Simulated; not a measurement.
```cif
data_structure
_symmetry_space_group_name_H-M 'P 1'
_symmetry_Int_Tables_number 1
_cell_length_a 4.1646
_cell_length_b 4.1646
_cell_length_c 23.8000
_cell_angle_alpha 90.000
_cell_angle_beta 90.000
_cell_angle_gamma 119.988
_cell_volume 357.52
loop_
_atom_site_label
_atom_site_type_symbol
_atom_site_fract_x
_atom_site_fract_y
_atom_site_fract_z
_atom_site_occupancy
Be1 Be 0.33336 0.66664 0.29412 1
Be2 Be 0.66664 0.33336 0.29412 1
Cd1 Cd 0.00000 0.00000 0.29412 1
```

A structure generated by program, which may or may not match a known phase.

Theory: DFT PBE, scalar-relativistic, plane waves, PAW.

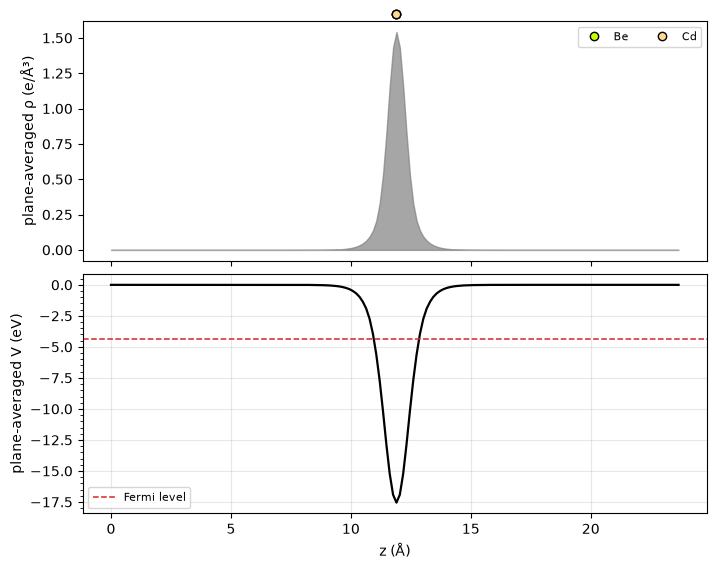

Be2Cd. Plane average of the electrostatic potential energy of an electron and of the valence electron density across the slab. Circles mark the heights of the atoms.

Core electrons are frozen (PAW), and the valence fields are smoothed inside the atomic spheres.

### How far below the vacuum level is the Fermi level?

The potential is flat in the vacuum, 4.33 eV above the Fermi level; this is the work function, the same on both faces.

### What are the slab's thickness and the vacuum gap?

The outermost nuclei are 0.0 Å apart, in 1 atomic plane; the rest of the cell's height, 23.8 Å, is vacuum.

The PBE cell relaxation behind this (3 atoms in its input) took 2.4 min of wall time on one thread of Intel Xeon Platinum 8259CL (Skylake/Cascade Lake), with a peak memory of 0.75 GiB. Launch command: `dft run input.yaml --threads 1 --pin off --max-ram 2048MiB --backend cpu --events-out ev --progress --plain --runs-dir out`. The host was shared, and the program was a development build.
